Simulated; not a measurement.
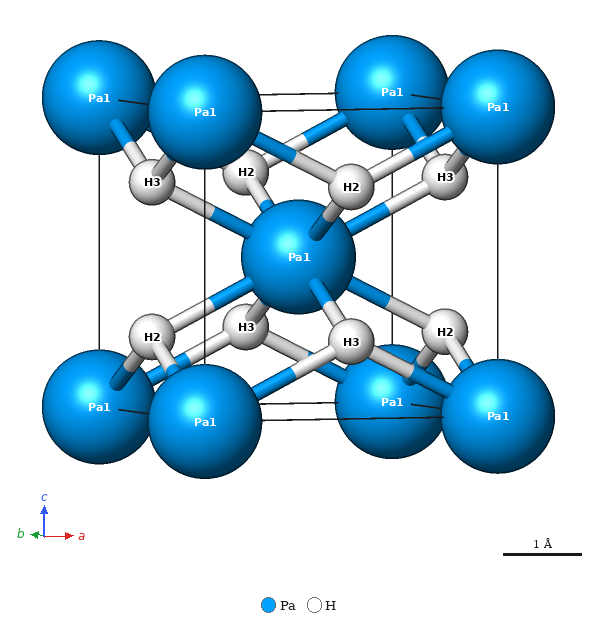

Fig. 1: The input geometry (ball-and-stick view of the cell 2 times as large as that of the calculation, set on its symmetry axes, seen at an oblique angle; atoms are numbered from 1 in the order of the input).

# Single-point calculation of PaH₂

System: PaH₂ (I4/mmm, 3 atoms in the cell).
Method: DFT, PBEsol, plane waves, PAW, spin-polarised.

The structure was built on a prototype by a generator; it need not be a known phase. Figures and captions count atoms from 1; the log counts them from 0 in places.

## Input
```yaml
crystal:
  lattice:
    - [-2.0033585795, 2.0033585795, 1.9928655571]
    - [2.0033585795, -2.0033585795, 1.9928655571]
    - [2.0033585795, 2.0033585795, -1.9928655571]
  atoms:
    - { symbol: Pa, position: [0.0, 0.0, 0.0], spin: 2.0 }
    - { symbol: H, position: [0.75, 0.25, 0.5] }
    - { symbol: H, position: [0.25, 0.75, 0.5] }
basis:
  ecutwfc: 420
  ecutrho_ratio: 4
kpoints:
  mp_grid: { grid: [12, 12, 12] }
hamiltonian:
  xc: pbesol
scf:
  occupations: { method: gaussian, width: 0.05 }
  mixing: { algorithm: anderson, beta: 0.3 }
output:
  forces: true
  stress: true
  write_density: true
  write_potential: true
  elf: true
  volumetric_format: npy
magnetization:
  spin_polarized: true
```

Launch command:
```bash
dft run input.yaml --threads 4 --pin off --max-ram 4096MiB --backend cpu --events-out ev --progress --plain --runs-dir out
```

## Log
```
band count auto-derived: 17 (N_el = 15.0; filled up to band 8; 13 by the electrons, moments and atoms)
Engine: dft, aarch64-unknown-linux-gnu
Pseudopotentials: kind: paw
Pseudopotential: Pa, paw, valence charge 13, recommended cutoff 420 eV (normal), Pa.paw
Pseudopotential: H, paw, valence charge 1, recommended cutoff 420 eV (normal), H.paw
Functional definition: PBEsol
  exchange = pbesol_x
  correlation = pbesol_c
Crystal: 3 atoms, lattice volume = 31.993 Å³
Basis set: ecut = 420 eV, 627 PW (Γ), exchange–correlation on 48×48×48 points (8 copies of the dense FFT grid, shifted against one another)
Bands: 17, of which v1, the nominal top of the filled ones, is band 8 counted from 1 (7 counted from 0)
Symmetry: 16 space group operations
Space group: I4/mmm (ITA 139), of the structure as read, at distance tolerance 3.2e-5 Å
Magnetic group: BNS 139.531 (UNI 1191), of the structure as read, at distance tolerance 3.2e-5 Å
k-points: 163 of 1728
Non-local potential: Pa, projectors of the file, l = 0: 3, l = 1: 2, l = 2: 2, l = 3: 3
Non-local potential: H, projectors of the file, l = 0: 2, l = 1: 1
PAW form: soft (Blöchl's): semilocal exchange-correlation on the pseudo side does not see the compensation charge
PAW frozen core: Pa, regenerated for the run's functional, and the local potential with it (the file was generated under x = pbe(κ = 0.804, μ = 0.2195149727645171), c = pbe(β = 0.06672455060314922))
PAW one-centre angular grid: Pa, 590 points (default); XC on 64 Gauss nodes
PAW one-centre angular grid: H, 110 points (default); XC on 64 Gauss nodes
Initial density: superposition of atomic densities (chi_scale 0.1, normalization cell, long waves kept (reshape's long-wave potential 0.00 eV rms))
Starting moments: Σ|m| = 2 μB on 1 of 3 sites
Initial wavefunctions: pseudopotential atomic-orbital guess
Functional: x = pbesol(κ = 0.804, μ = 0.12345679012345678), c = pbesol(β = 0.046)
SCF iter   1: F=—  HF=-13499.977312 eV  |F-HF|=—  |Δ(HF+E_count)|=         —  Δρ=7.71e-2 (↑7.71e-2 ↓3.99e-2)  dr2=2.62e0  dr2_m=6.11e-1  M=0.553 μB ∫|m|=0.570 μB  β_m=0.41  ethr=3.10e-3  ⟨swp⟩=5.9  Hψ=26636  notcnv=0
Mixer restart at iter 1: flushing history
preconditioner: auto → Kerker (q_TF=auto, 2.405 Å⁻¹)  [metal: Δε(μ)=0.002 eV  Ē_g=12.875 eV  σ=0.050 eV  W_gap=0.02  n_scr=12 (ndim 8)  ℏωp=23.7 eV  f_vac=0.000  D(μ)=2.25/eV (n_scr^D=18)]
spin=Collinear: Kerker preconditioning applied to the charge; magnetization (m = ρ↑ − ρ↓) channel mixes plain (no charge-response kernel on spin).
SCF iter   2: F=—  HF=-13499.592221 eV  |F-HF|=—  |Δ(HF+E_count)|=   3.85e-1  Δρ=5.31e-2 (↑5.31e-2 ↓2.66e-2)  dr2=1.38e0  dr2_m=2.67e-1  M=0.407 μB ∫|m|=0.423 μB  β_m=0.30  ethr=3.10e-3  ⟨swp⟩=2.0  Hψ=10660  notcnv=0  defer=513  κ⁻¹=1.0e0(r=1)
SCF iter   3: F=—  HF=-13499.042913 eV  |F-HF|=—  |Δ(HF+E_count)|=   5.49e-1  Δρ=6.98e-3 (↑5.71e-3 ↓6.98e-3)  dr2=1.10e-2  dr2_m=5.72e-3  M=0.016 μB ∫|m|=0.037 μB  β_m=0.30  ethr=3.10e-3  ⟨swp⟩=2.9  Hψ=11333  notcnv=0  defer=513  κ⁻¹=1.1e-4(r=2)
SCF iter   4: F=—  HF=-13499.061552 eV  |F-HF|=—  |Δ(HF+E_count)|=   1.86e-2  Δρ=3.11e-3 (↑3.11e-3 ↓2.76e-3)  dr2=3.41e-3  dr2_m=8.14e-4  M=0.021 μB ∫|m|=0.028 μB  β_m=0.65  ethr=7.31e-5  ⟨swp⟩=2.6  Hψ=12166  notcnv=0  defer=633  κ⁻¹=1.9e-5(r=3)
SCF iter   5: F=—  HF=-13499.077592 eV  |F-HF|=—  |Δ(HF+E_count)|=   1.60e-2  Δρ=1.88e-3 (↑1.47e-3 ↓1.88e-3)  dr2=2.34e-3  dr2_m=9.75e-5  M=0.018 μB ∫|m|=0.020 μB  β_m=0.56  ethr=2.27e-5  ⟨swp⟩=2.0  Hψ=9769  notcnv=0  defer=633  κ⁻¹=2.3e-6(r=4)
SCF iter   6: F=—  HF=-13499.099292 eV  |F-HF|=—  |Δ(HF+E_count)|=   2.17e-2  Δρ=1.06e-3 (↑6.80e-4 ↓1.06e-3)  dr2=4.73e-4  dr2_m=8.04e-5  M=-0.024 μB ∫|m|=0.026 μB  β_m=0.61  ethr=1.56e-5  ⟨swp⟩=2.0  Hψ=10451  notcnv=0  defer=633  κ⁻¹=1.1e-7(r=5)
SCF iter   7: F=—  HF=-13499.100512 eV  |F-HF|=—  |Δ(HF+E_count)|=   1.22e-3  Δρ=5.83e-4 (↑3.69e-4 ↓5.83e-4)  dr2=1.92e-4  dr2_m=1.65e-5  M=-0.011 μB ∫|m|=0.012 μB  β_m=1.00  ethr=3.16e-6  ⟨swp⟩=2.0  Hψ=10433  notcnv=0  defer=633  κ⁻¹=2.7e-8(r=6)
SCF iter   8: F=—  HF=-13499.100416 eV  |F-HF|=—  |Δ(HF+E_count)|=   9.64e-5  Δρ=4.16e-4 (↑3.39e-4 ↓4.16e-4)  dr2=2.71e-5  dr2_m=3.49e-5  M=-0.005 μB ∫|m|=0.005 μB  β_m=0.65  ethr=1.28e-6  ⟨swp⟩=2.5  Hψ=7675  notcnv=0  defer=633  κ⁻¹=2.7e-8(r=7)
SCF iter   9: F=—  HF=-13499.100456 eV  |F-HF|=—  |Δ(HF+E_count)|=   4.06e-5  Δρ=3.11e-4 (↑2.91e-4 ↓3.11e-4)  dr2=6.33e-6  dr2_m=2.50e-5  M=0.000 μB ∫|m|=0.002 μB  β_m=0.63  ethr=1.81e-7  ⟨swp⟩=2.2  Hψ=7476  notcnv=0  defer=633  κ⁻¹=8.9e-8(r=7)
SCF iter  10: F=—  HF=-13499.100459 eV  |F-HF|=—  |Δ(HF+E_count)|=   2.93e-6  Δρ=3.47e-5 (↑3.47e-5 ↓2.88e-5)  dr2=6.42e-7  dr2_m=1.22e-7  M=-0.000 μB ∫|m|=0.001 μB  β_m=0.30  ethr=4.22e-8  ⟨swp⟩=2.0  Hψ=8001  notcnv=0  defer=633  κ⁻¹=3.6e-6(r=7)
SCF iter  11: F=—  HF=-13499.100460 eV  |F-HF|=—  |Δ(HF+E_count)|=   9.98e-7  Δρ=1.91e-5 (↑1.91e-5 ↓1.69e-5)  dr2=1.17e-7  dr2_m=4.73e-8  M=-0.000 μB ∫|m|=0.000 μB  β_m=0.45  ethr=4.28e-9  ⟨swp⟩=2.0  Hψ=7809  notcnv=0  defer=633  κ⁻¹=3.8e-6(r=7)
SCF iter  12: F=—  HF=-13499.100461 eV  |F-HF|=—  |Δ(HF+E_count)|=   2.72e-7  Δρ=4.50e-6 (↑4.50e-6 ↓3.70e-6)  dr2=3.43e-9  dr2_m=2.31e-9  M=-0.000 μB ∫|m|=0.000 μB  β_m=0.48  ethr=7.78e-10  ⟨swp⟩=2.0  Hψ=7957  notcnv=0  defer=633  κ⁻¹=5.3e-7(r=7)
iter 13 did not close the SCF: its close was put off for a magnetic moment that had not settled (scf_convergence_deferred on its scf_iter line)
SCF iter  13: F=-13499.100461 eV  HF=-13499.100461 eV  |F-HF|=9.29e-9  |Δ(HF+E_count)|=   1.50e-8  Δρ=7.36e-6 (↑7.36e-6 ↓3.03e-6)  dr2=3.27e-8  dr2_m=2.17e-9  M=-0.000 μB ∫|m|=0.000 μB  β_m=0.68  ethr=2.29e-11  ⟨swp⟩=10.4  Hψ=30903  notcnv=0  κ⁻¹=5.9e-7(r=7)
iter 14 did not close the SCF: its close was put off for a magnetic moment that had not settled (scf_convergence_deferred on its scf_iter line)
SCF iter  14: F=-13499.100461 eV  HF=-13499.100461 eV  |F-HF|=9.76e-9  |Δ(HF+E_count)|=   1.04e-8  Δρ=4.06e-6 (↑2.80e-6 ↓4.06e-6)  dr2=1.61e-8  dr2_m=2.11e-10  M=-0.000 μB ∫|m|=0.000 μB  β_m=1.00  ethr=2.29e-11  ⟨swp⟩=4.9  Hψ=23160  notcnv=0  κ⁻¹=2.5e-7(r=7)
iter 15 did not close the SCF: its close was put off for a magnetic moment that had not settled (scf_convergence_deferred on its scf_iter line)
SCF iter  15: F=-13499.100461 eV  HF=-13499.100461 eV  |F-HF|=3.32e-9  |Δ(HF+E_count)|=   1.63e-9  Δρ=2.74e-6 (↑1.42e-6 ↓2.74e-6)  dr2=5.82e-9  dr2_m=1.75e-10  M=0.000 μB ∫|m|=0.000 μB  β_m=0.30  ethr=2.29e-11  ⟨swp⟩=4.3  Hψ=21784  notcnv=0  κ⁻¹=4.6e-7(r=7)
iter 16 did not close the SCF: its close was put off for a magnetic moment that had not settled (scf_convergence_deferred on its scf_iter line)
SCF iter  16: F=-13499.100461 eV  HF=-13499.100461 eV  |F-HF|=1.46e-11  |Δ(HF+E_count)|=  8.39e-10  Δρ=1.14e-6 (↑2.62e-7 ↓1.14e-6)  dr2=5.67e-10  dr2_m=8.12e-11  M=0.000 μB ∫|m|=0.000 μB  β_m=0.62  ethr=2.29e-11  ⟨swp⟩=4.6  Hψ=21383  notcnv=0  κ⁻¹=3.3e-8(r=7)
SCF iter  17: F=-13499.100461 eV  HF=-13499.100461 eV  |F-HF|=8.19e-11  |Δ(HF+E_count)|=  2.73e-10  Δρ=3.67e-7 (↑2.38e-7 ↓3.67e-7)  dr2=1.37e-10  dr2_m=1.98e-12  M=0.000 μB ∫|m|=0.000 μB  ethr=3.78e-12  ⟨swp⟩=4.4  Hψ=19927  notcnv=0
SCF 1 converged in 17 iterations: F = -13499.100461 eV  dr2 = 1.37e-10
  greatest PAW one-centre occupation: 0.985 electrons in one spin orbital (limit 2), on the Pa atom at site 0 (counted from 0), in its partial waves of l = 0
```

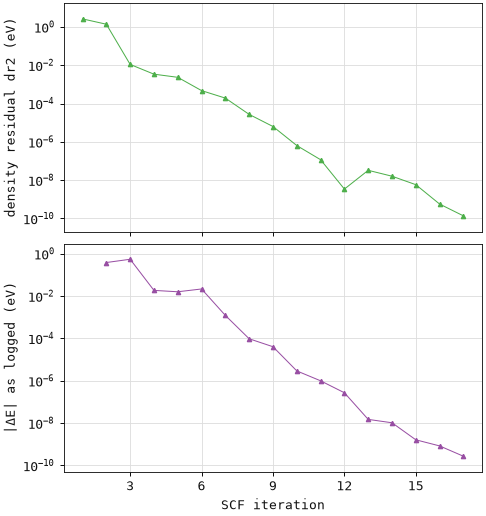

Fig. 2: Convergence of the self-consistent field: density residual dr2 and size of the energy change against the SCF iteration. The residual comes down, with one marked jump up, by a factor of about 10, at step 13.

```
WARN: the starting moments were not kept: the SCF closed with an absolute magnetisation of 4.4e-6 μB, where they sum to 2 μB in size (1 site). That is at most 0.1 of that sum. Measured as dr2_m measures the in/out step, that magnetisation stands 5.4e-12 eV from none, at or under the dr2_threshold of 1.0e-7 eV: it is no larger than a step whose dr2_m would equal this threshold. The system may hold no moment; this SCF shows only that its start led to no more than that. To try another start: raise the starting moments (crystal.atoms[].spin, magnetization.per_species, magnetization.initial_magnetization, or on a non-collinear deck that types none of these the spinor_matrix: blocks that start its atoms; where the total moment is fixed, keep their sum and leave initial_magnetization as it is; typed ones take the place of any that the run laid by itself, positive ones on a crystal's lanthanoids without a Hubbard term where scf.initial_density.shell_occupations: [] is typed) or, if the notice of its spin-set hold's release reads "site moments contracting" or "site moments show no strong build", lengthen the hold (scf.mixing.spin_hold: { on: { confirm: 4 } }). Each may lead to a state that holds a moment. A second SCF, from the converged charge density, with the starting moments and any scf.initial_density.shell_occupations laid on it anew, would have followed, and was not run: the deck does not ask for one (magnetization.retry_lost_moments is false, the default). To let it run, set magnetization.retry_lost_moments: true and run the deck again, where that key's refused combinations let it; where memory then withholds it, that run's warning says so.
this state was not tested for a lower state beside it, because the mixer in use, unlike msr1, does not test its closes by its own steps (another_mixer; see scf.mixing.algorithm and scf.lower_state_search)
SCF converged after 17 iterations
Magnetization: 0.0000 μB (7.5000 up, 7.5000 down)
Absolute magnetization: 0.0000 μB (∫|ρ↑−ρ↓|, with the PAW one-centre terms)
Spin contamination: 0.0000 ħ² per cell (⟨S²⟩ above its minimum at these occupations)
Per-site moments (μB) at R_I (Å): [(2.3447979514851587e-6, 0.9229611572241581), (-3.81995685673798e-8, 0.82205704230375), (-3.819956860555723e-8, 0.82205704230375)]
Free energy (F): -13499.100461 eV
Harris-Foulkes:  -13499.100461 eV  (|F-HF|=8.19e-11)
Internal energy: -13499.097512 eV  (E = F + TS)
E sigma→0 (E₀):  -13499.098986 eV
Entropy (-TS):   -0.002949 eV (-0.983 meV/atom)
Fermi energy:    16.188786 eV
--- Per-component energies (eV) ---
  E_band       = 25.239103
  E_kinetic    = 278.472829
  E_local      = -354.622470  (includes V_loc(G=0)·N_el)
  E_nonlocal   = 192.209480
  E_hartree    = 108.021314
  E_xc         = -253.906964
  E_vxc        = -204.645889  (∫ρ·V_xc dr)
  E_paw        = -12280.358672  (= ΣΔE_a)
  E_vpaw       = -102.215286  (= ΣTr[D̂ρ^β])
  E_aug_tail   = -0.002427  (compensation charges beyond the density's cutoff)
  E_ewald      = -1189.068365
  E_core_change = 0.157762  (= ΣΔE_core)
  E_smearing   = -0.002949  (= −TS)
  E_closure    = 0.000000  (closes the sum)
  Σ components = -13499.100461   (vs F -13499.100461, Δ=0.00e0)
--- Forces (eV/Å), atoms counted from 1 ---
  atom   1  Pa     0.00000000     0.00000000     0.00000000
  atom   2  H      0.00000000     0.00000000    -0.00000000
  atom   3  H     -0.00000000     0.00000000     0.00000000
  max |Σ_I F_I| component: 2.17e-19 eV/Å
--- Stress (GPa, compression-positive) ---
        0.000723       0.000000       0.000000
        0.000000       0.000723      -0.000000
        0.000000       0.000000      -0.001572
  P = ⅓ Tr σ = -0.0000 GPa (-0.000 kbar)
--- Band table (eV; the first three rows and the last of 326) ---
  k-point 0 ↑: bands = ["-25.8638", "-1.4032", "-1.4032", "-1.2076", "7.4226", "12.9213", "16.1023", "16.1023", "16.8546", "16.8546", "17.2368", "17.6324", "17.6324", "17.7792", "18.2082", "19.0071", "19.1327"]
  k-point 1 ↑: bands = ["-25.8502", "-1.6284", "-1.4057", "-1.2575", "7.7751", "12.7789", "15.8567", "16.0946", "16.8294", "16.9089", "17.1623", "17.5399", "17.7846", "17.8541", "18.4491", "19.1886", "19.2071"]
  k-point 2 ↑: bands = ["-25.8128", "-2.1807", "-1.4129", "-1.3909", "8.6930", "12.4340", "15.2847", "16.0818", "16.8038", "17.0205", "17.0389", "17.4004", "17.9079", "17.9933", "19.2660", "19.4698", "19.6293"]
  k-point 162 ↓: bands = ["-25.5162", "-2.8486", "-2.8330", "-2.8330", "8.0381", "13.0641", "14.5806", "16.4123", "16.7894", "16.7894", "17.7687", "17.9072", "17.9072", "19.8538", "23.1569", "23.1569", "23.6998"]
```

## File rho_z.tsv
```
# z_ang	rho[e/angstrom^3]	rho_spin[e/angstrom^3]
# format = dft-planar-average/11
# lattice	-2.003358579	2.003358579	1.992865557
# lattice	2.003358579	-2.003358579	1.992865557
# lattice	2.003358579	2.003358579	-1.992865557
# sites	3
# site	91	0.000000000	0.000000000	0.000000000
# site	1	0.000000000	2.003358579	0.996432779
# site	1	2.003358579	0.000000000	0.996432779
0.000000	6.678216e-1	2.562864e-7
0.144328	6.601628e-1	2.519036e-7
0.288656	6.378565e-1	2.368864e-7
0.432984	6.026158e-1	2.093419e-7
0.577312	5.560440e-1	1.736196e-7
0.721640	5.003388e-1	1.391129e-7
0.865968	4.407603e-1	1.124424e-7
1.010296	3.860747e-1	9.315893e-8
1.154624	3.460079e-1	7.610004e-8
1.298952	3.262127e-1	5.737337e-8
1.443280	3.261224e-1	3.727024e-8
1.587608	3.377079e-1	1.980547e-8
1.731936	3.448216e-1	1.246864e-8
1.876264	3.377079e-1	1.980547e-8
2.020592	3.261224e-1	3.727024e-8
2.164920	3.262127e-1	5.737337e-8
2.309248	3.460079e-1	7.610004e-8
2.453575	3.860747e-1	9.315893e-8
2.597903	4.407603e-1	1.124424e-7
2.742231	5.003388e-1	1.391129e-7
2.886559	5.560440e-1	1.736196e-7
3.030887	6.026158e-1	2.093419e-7
3.175215	6.378565e-1	2.368864e-7
3.319543	6.601628e-1	2.519036e-7
```

## File v_z.tsv
```
# z_ang	v_es[eV]	v_tot_up[eV]	v_tot_dn[eV]
# format = dft-planar-average/11
# xc	pbesol
# density_cutoff_ev	1680
# datasets	Pa=:simpson_from_first_knot:soft:shift=-1210173	H=:simpson_from_first_knot:soft
# lattice	-2.003358579	2.003358579	1.992865557
# lattice	2.003358579	-2.003358579	1.992865557
# lattice	2.003358579	2.003358579	-1.992865557
# sites	3
# site	91	0.000000000	0.000000000	0.000000000
# site	1	0.000000000	2.003358579	0.996432779
# site	1	2.003358579	0.000000000	0.996432779
0.000000	-1.391910e0	-1.493834e1	-1.493833e1
0.144328	-1.081532e0	-1.456366e1	-1.456366e1
0.288656	-1.679442e-1	-1.345589e1	-1.345589e1
0.432984	1.257539e0	-1.171153e1	-1.171153e1
0.577312	3.092480e0	-9.461320e0	-9.461318e0
0.721640	5.185502e0	-6.910648e0	-6.910646e0
0.865968	7.396710e0	-4.266378e0	-4.266376e0
1.010296	9.512417e0	-1.801937e0	-1.801936e0
1.154624	1.135099e1	2.725771e-1	2.725787e-1
1.298952	1.236459e1	1.415887e0	1.415888e0
1.443280	1.236073e1	1.460678e0	1.460680e0
1.587608	1.192577e1	1.029260e0	1.029262e0
1.731936	1.163226e1	7.314454e-1	7.314466e-1
1.876264	1.192577e1	1.029260e0	1.029262e0
2.020592	1.236073e1	1.460678e0	1.460680e0
2.164920	1.236459e1	1.415887e0	1.415888e0
2.309248	1.135099e1	2.725771e-1	2.725787e-1
2.453575	9.512417e0	-1.801937e0	-1.801936e0
2.597903	7.396710e0	-4.266378e0	-4.266376e0
2.742231	5.185502e0	-6.910648e0	-6.910646e0
2.886559	3.092480e0	-9.461320e0	-9.461318e0
3.030887	1.257539e0	-1.171153e1	-1.171153e1
3.175215	-1.679442e-1	-1.345589e1	-1.345589e1
3.319543	-1.081532e0	-1.456366e1	-1.456366e1
```

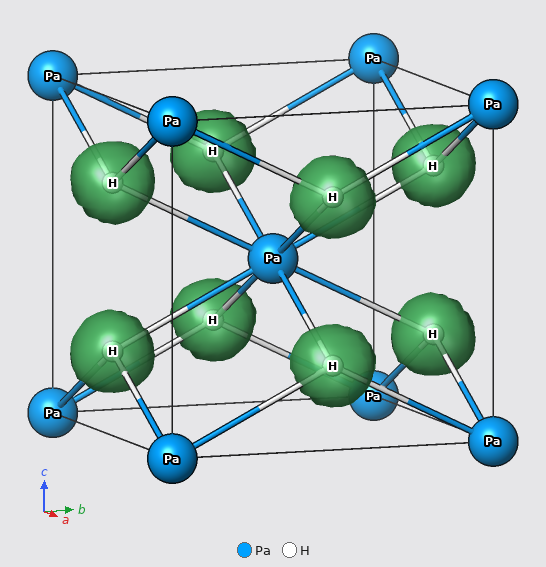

Fig. 3: Isosurface of the ELF at 0.9 (green), seen slightly off an axis. Only the valence region is drawn (cores and ρ < 0.01 e/Å³ removed). Sticks mark near contacts. The outline is the cell set on symmetry axes. Values along the shortest contacts: Pa–H (2.24 Å): the ELF climbs to about 1 towards the hydrogen, as it does in any bond to H. In a PAW calculation such maps are meaningful between the atoms, not at the nuclei.

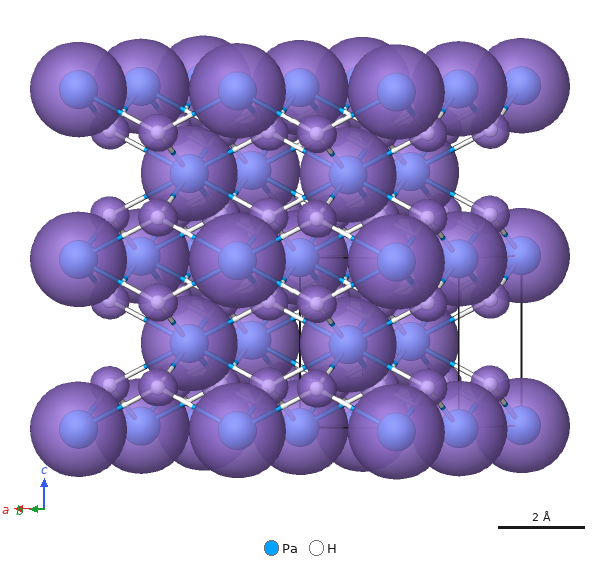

Fig. 4: Isosurface of the valence charge density (pseudo) at 0.6 e/Å³ (purple), seen at an oblique angle. Sticks mark near contacts. The outline is the cell set on symmetry axes. At this value the density breaks into separate islands; it holds about 55 % of the electrons treated as valence (semicore included). It is pinched off along the Pa–H (2.24 Å) contacts. On the grid the lowest density along these lines, outside the cores, is 0.35 e/Å³ (Pa–H, 2.24 Å).

## Summary

| quantity | value |
| --- | --- |
| outcome | converged |
| space group (tolerance 0.01 Å) | I4/mmm (139) |
| electrons treated | 15 |
| free energy | −13499.1005 eV |
| Fermi energy | 16.189 eV |
| net moment of the cell | 0.00 μB |
| integrated absolute moment | 0.00 μB |
| pressure | 0.00 GPa |
| largest force (length of the vector) | under 0.001 eV/Å |
| hardware | 4 threads of Arm Neoverse N1, 16 GiB of memory available, shared host |
| wall time | 12 s (CPU time 43 s) |
| peak memory | 0.51 GiB |

## Notes

Settings chosen away from the usual ones: scf.mixing.algorithm = "anderson", scf.mixing.beta = 0.3. Warnings of the run: some starting moments were not kept; the state was not tested for a lower one. Spin–orbit coupling is left out, which matters for Pa.
